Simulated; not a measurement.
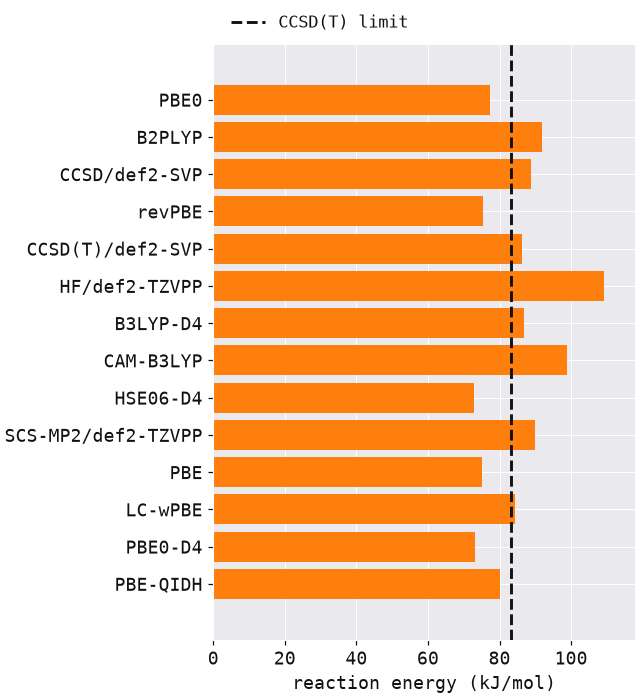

Electronic reaction energy of BSiH₄OF (BO[SiH2]F) + H₂S (S) → BSiH₅SO (BO[SiH2]S) + HF (F) (SMILES in brackets) at several levels (functionals in def2-TZVPP unless a basis is named), isolated molecules at PBE0-D4 triple-zeta geometries, minima by their frequencies, no zero-point or thermal terms. The line is frozen-core CCSD(T) at the basis limit (MP2 extrapolated from triple and quadruple zeta, plus CCSD(T) less MP2 in a smaller set). B2PLYP and PBE-QIDH hold a correlation term that converges slowly with the basis, so part of the distance to the limit is basis error. No dispersion term is added to PBE0, B2PLYP, revPBE, CAM-B3LYP, PBE, LC-wPBE and PBE-QIDH. The distance of CCSD/def2-SVP, CCSD(T)/def2-SVP and SCS-MP2/def2-TZVPP to the limit includes basis error.

Question: Which level comes closest to the line (CCSD(T) limit), and which misses most?

Answer: Closest LC-wPBE (84.3 kJ/mol), against 83.2 kJ/mol; farthest HF/def2-TZVPP (109.1 kJ/mol).

Question: Give the values.

Answer:
```csv
level,kJ/mol,less CCSD(T) limit
PBE0,77.4,−5.8
B2PLYP,91.8,8.6
CCSD/def2-SVP,88.8,5.6
revPBE,75.5,−7.7
CCSD(T)/def2-SVP,86.4,3.3
HF/def2-TZVPP,109.1,25.9
B3LYP-D4,86.9,3.7
CAM-B3LYP,98.9,15.8
HSE06-D4,72.9,−10.3
SCS-MP2/def2-TZVPP,90.0,6.9
PBE,75.1,−8.1
LC-wPBE,84.3,1.1
PBE0-D4,73.2,−10.0
PBE-QIDH,80.0,−3.2
CCSD(T) limit,83.2,0.0
```

Caveats: one conformer of each flexible molecule.
